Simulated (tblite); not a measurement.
# Geometry relaxation, with input and output: C₅H₈BFO (part 1 of 2)

C₅H₈BFO, computed with GFN2-xTB geometry optimisation, gas phase (tblite 0.8.0).

It belongs to a series of runs on one base structure; here: constitutional isomer.

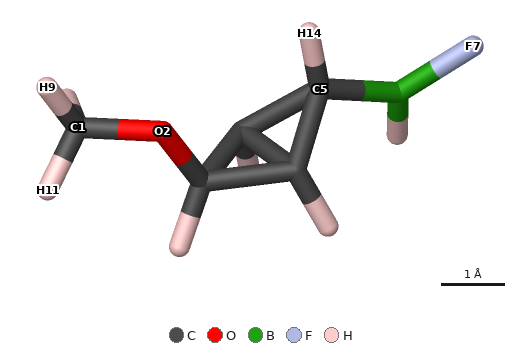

**Figure 1.** The input geometry (stick view, seen at a tilt; atoms are numbered from 1 in the order of the input).

## Results in brief

- outcome: converged
- total energy: −674.1981 eV
- hardware: 1 CPU thread, shared host
- wall time: 2.7 s
- peak memory: 0.18 GiB

## Input file
```
{"job": {"kind": "relax", "xc": "GFN2-xTB", "basis": "xTB"}, "charge": 0, "multiplicity": 1}
C     -2.768700     0.096400    -0.437300
O     -1.623700     0.822800    -0.097700
C     -0.692800    -0.084700     0.488600
C      0.333900    -0.591200    -0.497800
C      1.341400     0.476600    -0.841100
B      2.871900     0.032100    -0.868100
F      3.888100     0.964800    -1.317900
C      0.700300     0.504700     0.528600
H     -3.491600     0.793300    -0.911800
H     -2.552200    -0.705100    -1.168500
H     -3.272500    -0.331000     0.463700
H     -0.994400    -0.686300     1.377900
H      0.777300    -1.557000    -0.136300
H      0.972100     1.261900    -1.541300
H      3.194600    -1.036600    -0.500100
H      1.308700     0.048200     1.345700
```

The first line tells a small driver script what to run in tblite; the rest is the geometry in Å.

Launch command:
```bash
OMP_NUM_THREADS=1 python <driver script> task.json out
```

## The program's output
```
step      E/eV     max force
  0    -672.52292    3.672
  1    -673.16415    1.950
  2    -673.36693    2.063
  3    -673.51794    1.473
  4    -673.69137    0.728
  5    -673.72769    0.595
  6    -673.82288    0.628
  7    -673.85824    0.706
  8    -673.92283    0.579
  9    -673.95203    0.435
 10    -673.97378    0.408
 11    -673.99200    0.318
 12    -674.00882    0.294
 13    -674.01851    0.256
 14    -674.02498    0.196
 15    -674.03084    0.207
 16    -674.03769    0.199
 17    -674.04488    0.213
 18    -674.05412    0.294
 19    -674.06575    0.326
 20    -674.07981    0.288
 21    -674.09396    0.274
 22    -674.10627    0.263
 23    -674.11659    0.216
 24    -674.12551    0.212
 25    -674.13250    0.182
 26    -674.13824    0.207
 27    -674.14328    0.170
 28    -674.14757    0.161
 29    -674.15127    0.149
 30    -674.15439    0.135
 31    -674.15688    0.149
 32    -674.15892    0.127
 33    -674.16080    0.123
 34    -674.16283    0.102
 35    -674.16495    0.105
 36    -674.16637    0.091
 37    -674.16735    0.074
 38    -674.16800    0.070
 39    -674.16871    0.066
 40    -674.16952    0.070
 41    -674.17042    0.074
 42    -674.17133    0.069
 43    -674.17227    0.077
 44    -674.17331    0.086
 45    -674.17451    0.085
 46    -674.17592    0.109
 47    -674.17763    0.116
 48    -674.17959    0.117
 49    -674.18138    0.110
 50    -674.18263    0.074
 51    -674.18349    0.072
 52    -674.18427    0.066
 53    -674.18513    0.086
 54    -674.18595    0.077
 55    -674.18651    0.091
 56    -674.18655    0.099
 57    -674.18722    0.043
 58    -674.18754    0.051
 59    -674.18815    0.053
 60    -674.18865    0.067
 61    -674.18965    0.077
 62    -674.19033    0.064
 63    -674.19079    0.053
 64    -674.19114    0.046
 65    -674.19141    0.036
 66    -674.19174    0.043
 67    -674.19204    0.035
 68    -674.19224    0.026
 69    -674.19236    0.020
 70    -674.19246    0.023
 71    -674.19256    0.025
 72    -674.19269    0.026
 73    -674.19286    0.031
 74    -674.19304    0.029
 75    -674.19321    0.027
 76    -674.19338    0.033
 77    -674.19358    0.039
 78    -674.19388    0.043
 79    -674.19429    0.044
 80    -674.19472    0.042
 81    -674.19504    0.034
 82    -674.19523    0.030
 83    -674.19536    0.031
 84    -674.19549    0.029
 85    -674.19568    0.030
 86    -674.19585    0.034
 87    -674.19601    0.042
 88    -674.19617    0.034
 89    -674.19631    0.030
 90    -674.19641    0.024
 91    -674.19650    0.028
 92    -674.19658    0.025
 93    -674.19668    0.027
 94    -674.19681    0.033
 95    -674.19697    0.032
 96    -674.19719    0.040
 97    -674.19743    0.044
 98    -674.19762    0.031
 99    -674.19775    0.028
100    -674.19786    0.026
101    -674.19795    0.021
102    -674.19802    0.016
103    -674.19807    0.014
104    -674.19811    0.014
105    -674.19813    0.010
```

## Trajectory as extended XYZ (Å, eV, eV/Å), 14 of the 106 frames kept, from step=0 to step=105
```
16
Properties=species:S:1:pos:R:3:forces:R:3 step=0 energy=-672.52292
C    -2.7687    0.0964   -0.4373   -1.2550   0.2010  -0.3350
O    -1.6237    0.8228   -0.0977    0.0310  -1.3440   1.0830
C    -0.6928   -0.0847    0.4886    0.8760   2.9140  -2.0420
C     0.3339   -0.5912   -0.4978    0.8380  -3.4040   1.0920
C     1.3414    0.4766   -0.8411   -1.2370   0.9950  -0.4710
B     2.8719    0.0321   -0.8681    1.3050   2.2460  -0.9660
F     3.8881    0.9648   -1.3179   -2.4890  -2.3360   1.0740
C     0.7003    0.5047    0.5286    1.3410  -1.0910   2.4930
H    -3.4916    0.7933   -0.9118    0.4620  -0.2450   0.2550
H    -2.5522   -0.7051   -1.1685    0.0160   0.1590   0.3250
H    -3.2725   -0.3310    0.4637    0.3620   0.1060  -0.4750
H    -0.9944   -0.6863    1.3779   -0.0840   0.4900  -1.0080
H     0.7773   -1.5570   -0.1363   -0.5010   0.4130  -1.1020
H     0.9721    1.2619   -1.5413    0.3450  -0.5390   0.5390
H     3.1946   -1.0366   -0.5001    0.2600   0.3130  -0.1330
H     1.3087    0.0482    1.3457   -0.2700   1.1210  -0.3320
16
Properties=species:S:1:pos:R:3:forces:R:3 step=8 energy=-673.92283
C    -2.7756    0.1151   -0.4406    0.0440  -0.1020  -0.1410
O    -1.5979    0.8531   -0.1522    0.0800  -0.5340   0.1370
C    -0.6236    0.0144    0.3993    0.0220  -0.1570   0.3300
C     0.4534   -0.7093   -0.3549   -0.1310  -0.1760  -0.0860
C     1.3106    0.4433   -0.8177   -0.0980  -0.0390   0.3440
B     2.8309    0.0695   -0.8974   -0.1380   0.0840  -0.0270
F     3.7236    0.9354   -1.3172    0.0720  -0.0210  -0.0930
C     0.8157    0.3509    0.6261    0.0510   0.0760   0.0290
H    -3.4728    0.8099   -0.8981   -0.0140   0.0900  -0.0270
H    -2.5545   -0.6968   -1.1456    0.0000   0.0800  -0.0480
H    -3.2663   -0.3535    0.4376    0.4370   0.3760  -0.0570
H    -1.0508   -0.5960    1.2121   -0.0650   0.1510  -0.0810
H     0.7219   -1.7468   -0.3438   -0.1490  -0.0330  -0.1250
H     0.8635    1.2198   -1.4418    0.0430  -0.2150   0.1860
H     3.2138   -0.9828   -0.5107    0.0840   0.2430  -0.1040
H     1.4007    0.2827    1.5315   -0.2380   0.1760  -0.2360
16
Properties=species:S:1:pos:R:3:forces:R:3 step=16 energy=-674.03769
C    -2.7337    0.1282   -0.4774   -0.0040   0.0260  -0.0140
O    -1.5384    0.8204   -0.1973    0.0890  -0.1700   0.0190
C    -0.6306   -0.0331    0.4251    0.1170  -0.0100   0.1220
C     0.4561   -0.7687   -0.3038   -0.0480  -0.0370  -0.0670
C     1.2842    0.4119   -0.7719    0.0210  -0.0010   0.1000
B     2.8141    0.1030   -0.9049   -0.0240  -0.0340  -0.0540
F     3.6860    0.9625   -1.3828   -0.1210   0.1220  -0.1010
C     0.7994    0.2982    0.6647    0.1390   0.0760  -0.0160
H    -3.4265    0.8435   -0.9068   -0.0370   0.1050  -0.0570
H    -2.5675   -0.6932   -1.1864    0.0120   0.0570   0.0440
H    -3.1619   -0.2817    0.4484   -0.0200  -0.0040  -0.0800
H    -1.0983   -0.5988    1.2440   -0.0570   0.0680  -0.1120
H     0.6665   -1.8124   -0.4094    0.0350  -0.0140   0.1280
H     0.8094    1.1759   -1.3824   -0.0510  -0.0960   0.0490
H     3.2624   -0.9226   -0.5396    0.0290   0.0230   0.0240
H     1.3712    0.3756    1.5669   -0.0790  -0.1110   0.0150
16
Properties=species:S:1:pos:R:3:forces:R:3 step=24 energy=-674.12551
C    -2.6708    0.1959   -0.5422   -0.0810  -0.0120   0.0130
O    -1.4254    0.7827   -0.2623   -0.0560  -0.1080   0.0450
C    -0.6172   -0.0977    0.4506   -0.0410   0.0540   0.1500
C     0.4864   -0.8686   -0.2068   -0.1740  -0.1020   0.0650
C     1.2647    0.3256   -0.7060   -0.0810   0.0100   0.1210
B     2.7820    0.1557   -0.9708    0.0360   0.0880   0.0680
F     3.4398    1.0964   -1.6113    0.0870   0.0120  -0.1210
C     0.8035    0.2227    0.7402    0.0090  -0.0690   0.0430
H    -3.2934    0.9843   -0.9547   -0.0750  -0.0230  -0.0690
H    -2.5901   -0.6412   -1.2495    0.0590   0.1380  -0.0190
H    -3.1190   -0.1916    0.3837   -0.1080   0.0710  -0.0610
H    -1.1780   -0.5923    1.2518    0.0690  -0.0620  -0.0490
H     0.7026   -1.9119   -0.2447    0.0710  -0.0920  -0.0090
H     0.6954    1.0417   -1.2883    0.0360   0.0520  -0.0810
H     3.3965   -0.7633   -0.5803    0.1160  -0.0270  -0.0160
H     1.3153    0.2706    1.6771    0.1330   0.0700  -0.0810
16
Properties=species:S:1:pos:R:3:forces:R:3 step=32 energy=-674.15892
C    -2.6785    0.2288   -0.5638    0.0270  -0.0500   0.0100
O    -1.4212    0.7665   -0.2241   -0.0290  -0.0290   0.0390
C    -0.6241   -0.1335    0.4875   -0.0120   0.0450   0.0240
C     0.4900   -0.9075   -0.1670   -0.0980  -0.0160   0.0380
C     1.2611    0.2945   -0.6743   -0.0330  -0.0070   0.0610
B     2.7825    0.1839   -0.9762   -0.0160  -0.0740  -0.0200
F     3.3582    1.1081   -1.7134    0.0250   0.0860  -0.0900
C     0.8031    0.1881    0.7723   -0.0250   0.0320   0.0050
H    -3.2722    1.0290   -1.0051    0.1160   0.0130   0.0450
H    -2.5825   -0.5895   -1.2868    0.0160  -0.0050   0.0060
H    -3.1882   -0.1508    0.3324   -0.0260   0.0190  -0.0580
H    -1.1967   -0.6352    1.2760    0.1120  -0.0260  -0.0420
H     0.7307   -1.9489   -0.1809   -0.0130  -0.0060  -0.0630
H     0.6870    0.9987   -1.2695   -0.0080   0.0130  -0.0110
H     3.4828   -0.6814   -0.6033    0.0100  -0.0300   0.0740
H     1.3603    0.2581    1.6824   -0.0460   0.0360  -0.0180
16
Properties=species:S:1:pos:R:3:forces:R:3 step=40 energy=-674.16952
C    -2.6714    0.2332   -0.5718    0.0390   0.0110   0.0030
O    -1.4235    0.7587   -0.1845   -0.0020  -0.0310   0.0490
C    -0.6229   -0.1464    0.5105   -0.0190  -0.0290  -0.0030
C     0.4868   -0.9163   -0.1543   -0.0280  -0.0170   0.0270
C     1.2556    0.2835   -0.6666   -0.0150   0.0370   0.0360
B     2.7752    0.1857   -0.9869    0.0110   0.0030  -0.0210
F     3.3102    1.0998   -1.7716    0.0100  -0.0260  -0.0230
C     0.8042    0.1797    0.7827   -0.0110   0.0030   0.0090
H    -3.2152    1.0623   -1.0219   -0.0100  -0.0530  -0.0150
H    -2.5626   -0.5798   -1.3007    0.0150   0.0450   0.0340
H    -3.2315   -0.1413    0.2966    0.0470   0.0170  -0.0490
H    -1.1751   -0.6708    1.2976    0.0150   0.0430  -0.0230
H     0.7194   -1.9586   -0.1885    0.0100  -0.0240  -0.0180
H     0.6807    0.9851   -1.2631   -0.0410   0.0300  -0.0180
H     3.5072   -0.6423   -0.5843   -0.0320   0.0160   0.0290
H     1.3553    0.2765    1.6932    0.0100  -0.0260  -0.0170
16
Properties=species:S:1:pos:R:3:forces:R:3 step=48 energy=-674.17959
C    -2.6386    0.2423   -0.5766   -0.0410  -0.0370  -0.0520
O    -1.4224    0.7761   -0.1092   -0.0710  -0.0920  -0.0090
C    -0.6201   -0.1563    0.5448   -0.0390   0.0000   0.0000
C     0.4793   -0.9129   -0.1587   -0.0730   0.0250   0.0300
C     1.2265    0.3067   -0.6650    0.0130  -0.0370  -0.0270
B     2.7401    0.1937   -0.9998    0.0780   0.0260   0.0270
F     3.2823    1.0311   -1.8622   -0.0440  -0.0540   0.0020
C     0.8086    0.1692    0.7900    0.0370  -0.0330   0.0200
H    -3.1719    1.0557   -1.0646    0.0300   0.0400   0.0250
H    -2.4763   -0.5625   -1.3021    0.0470  -0.0180   0.0100
H    -3.2520   -0.1458    0.2475    0.0660   0.0100   0.0040
H    -1.1558   -0.6938    1.3345   -0.0030   0.0330  -0.0490
H     0.7202   -1.9546   -0.2262   -0.0380   0.0810   0.0120
H     0.6350    1.0025   -1.2523   -0.0270   0.0460   0.0330
H     3.4643   -0.5912   -0.5061    0.0040   0.0160  -0.0250
H     1.3732    0.2487    1.6925    0.0610  -0.0060   0.0000
```

Hardware: one thread of Intel Xeon at 2.5 GHz. The machine was shared with other jobs.
